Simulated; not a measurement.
Single-point calculation of Cu2BO2

System: Cu2BO2, multiplicity 2.
Method: UKS PBE-D4/def2-TZVPPD.

The geometry comes from this level: PBE0-D4/def2-TZVPPD.

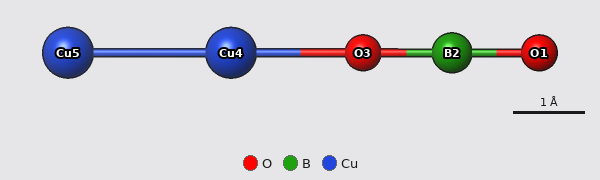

Figure 1. The structure (ball-and-stick view, seen on its broad side; atoms are numbered from 1 in the order of the input). Sticks mark near contacts. Bond lengths as drawn: B–O 1.24 to 1.27 Å, Cu–Cu 2.32 Å and Cu–O 1.88 Å.

Input
```yaml
crystal:
  periodic: [false, false, false]
  atoms:
    - { symbol: O, position_ang: [0.0, 0.0, -2.97153454] }
    - { symbol: B, position_ang: [0.0, 0.0, -1.72835515] }
    - { symbol: O, position_ang: [0.0, 0.0, -0.46152049] }
    - { symbol: Cu, position_ang: [0.0, 0.0, 1.42009431] }
    - { symbol: Cu, position_ang: [0.0, 0.0, 3.74130587] }
magnetization:
  spin_polarized: true
  initial_magnetization: 1
basis:
  gaussian: { orbitals: def2-TZVPPD.json }
hamiltonian:
  xc: pbe
  dispersion: d4
```

Run on 4 threads of Arm Neoverse N1, 98 GiB of memory available, shared host.

Launched with:
```bash
dft run input.yaml --threads 4 --pin off --max-ram 10240MiB --backend cpu --events-out ev --progress --plain --runs-dir out
```

Output
```
Engine: dft, aarch64-unknown-linux-gnu
Functional definition: PBE
  parameter kappa = 0.804
  parameter beta = 0.06672455060314922
  exchange = pbe_x(kappa = kappa, mu = beta*pi^2/3)
  correlation = pbe_c(beta = beta)
1551 factors; their error is unknown
mean field evaluation 1: about -94021.9209 eV, gradient 7.7e1 eV
mean field evaluation 2: about -93531.0728 eV, gradient 3.6e2 eV
mean field evaluation 4: about -94025.1250 eV, gradient 7.9e1 eV
mean field evaluation 8: about -94032.6023 eV, gradient 4.4e1 eV
mean field evaluation 16: about -94038.3856 eV, gradient 3.3e-1 eV
mean field evaluation 32: about -94038.3666 eV, gradient 4.2e-6 eV
mean field evaluation 64: about -94033.1950 eV, gradient 2.5e1 eV
mean field evaluation 96: about -94037.8026 eV, gradient 1.1e1 eV
mean field evaluation 128: about -94038.2616 eV, gradient 2.1e0 eV
mean field evaluation 160: about -94037.9700 eV, gradient 7.2e0 eV
mean field evaluation 192: about -94037.7882 eV, gradient 7.6e0 eV
mean field -94038.36659514 eV, -3455.8462308771 hartree, gradient 4.2e-6 eV, S^2 0.752336; 19 other end points of the search recorded, 0 dependent functions left out
reference -94038.36665738 eV, -3455.8462331644 hartree; 40, 39 occupied and 211, 212 virtual orbitals, 1551 factors
Total energy: -94038.47969541 eV, -3455.8503872356 hartree
```

Results in brief

```json
{"quantity": "outcome", "value": "converged"}
{"quantity": "total energy", "value": "−94038.4797 eV"}
{"quantity": "mean-field energy", "value": "−94038.3667 eV"}
{"quantity": "⟨S²⟩", "value": "0.752"}
{"quantity": "SCF solution under orbital rotations", "value": "stable"}
{"quantity": "wall time", "value": "1.9 min (CPU time 7.2 min)"}
{"quantity": "peak memory", "value": "0.94 GiB"}
```
